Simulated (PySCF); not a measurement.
C4H7ClOS

```yaml
atoms:
  - { symbol: C, position_ang: [-2.4306, -0.2434, 0.2473] }
  - { symbol: C, position_ang: [-1.0331, 0.1768, 0.5324] }
  - { symbol: C, position_ang: [-0.1294, 0.5952, -0.3355] }
  - { symbol: Cl, position_ang: [-0.3799, 0.7957, -2.0306] }
  - { symbol: S, position_ang: [1.5462, 1.0928, 0.2261] }
  - { symbol: C, position_ang: [2.3679, -0.3872, -0.5173] }
  - { symbol: O, position_ang: [1.5347, 0.8642, 1.6679] }
  - { symbol: H, position_ang: [-3.1232, 0.3771, 0.8147] }
  - { symbol: H, position_ang: [-2.6584, -0.1587, -0.8120] }
  - { symbol: H, position_ang: [-2.5763, -1.2758, 0.5632] }
  - { symbol: H, position_ang: [-0.7040, 0.1311, 1.5637] }
  - { symbol: H, position_ang: [1.9179, -1.2843, -0.1076] }
  - { symbol: H, position_ang: [3.4187, -0.3421, -0.2513] }
  - { symbol: H, position_ang: [2.2489, -0.3420, -1.5932] }
```

Geometry: GFN2-xTB.

Level of theory: PBE0/pcSseg-1, SCF density, gas phase, non-relativistic (PySCF 2.14.0).

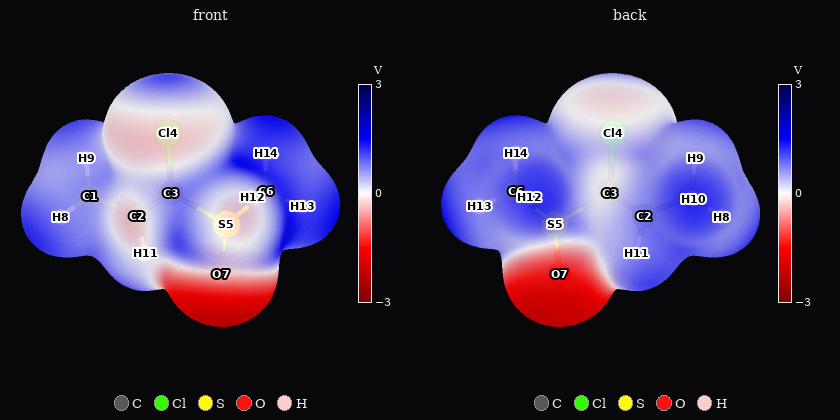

Figure 1. The electrostatic potential painted on the density surface at 0.004 e/bohr³, seen from the front and from behind; red is negative and blue positive.

Q: Where is the surface potential most negative and most positive?

A: The most negative region (about −2.1 V) lies over O7, the most positive (about +1.6 V) over S5. Cl4 shows a σ-hole: about +1.1 V at the tip opposite its bond, against about +0.2 V on its flanks. O7 is a likely acceptor of a hydrogen bond.

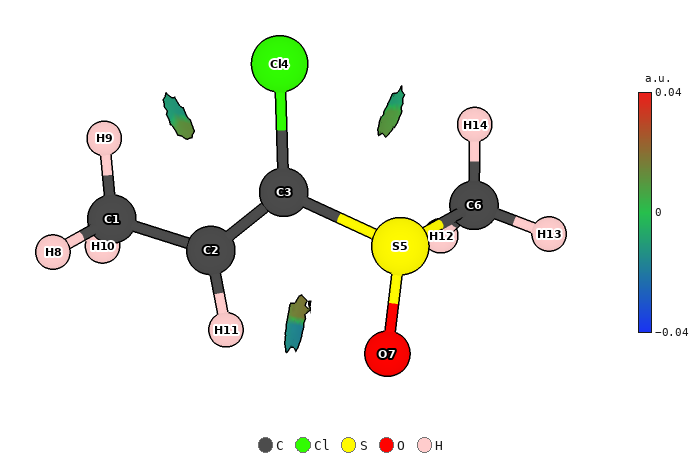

Figure 2. Non-covalent interaction (NCI) plot: the surface where the reduced density gradient is 0.4, for densities under 0.05 a.u., coloured by sign(λ₂)ρ; seen at a tilt.

Q: What holds or crowds the atoms apart from the covalent bonds?

A:
- Between H9 and C1 on one side and Cl4 and C3 on the other: a weak contact, attractive (blue-green) on one side and crowded (olive to red) on the other
- Between H11 and C2 on one side and O7 on the other: a weak contact, attractive (blue-green) on one side and crowded (olive to red) on the other
- Near H14, C6 and Cl4: mostly steric crowding (olive to red)

Run time: the PBE0/pcSseg-1 NMR shielding run behind this (14 atoms in its input) took 31 s (wall time) on one thread of Intel Xeon Platinum 8488C, with a peak memory of 0.75 GiB. The host was shared, so the time is rough.
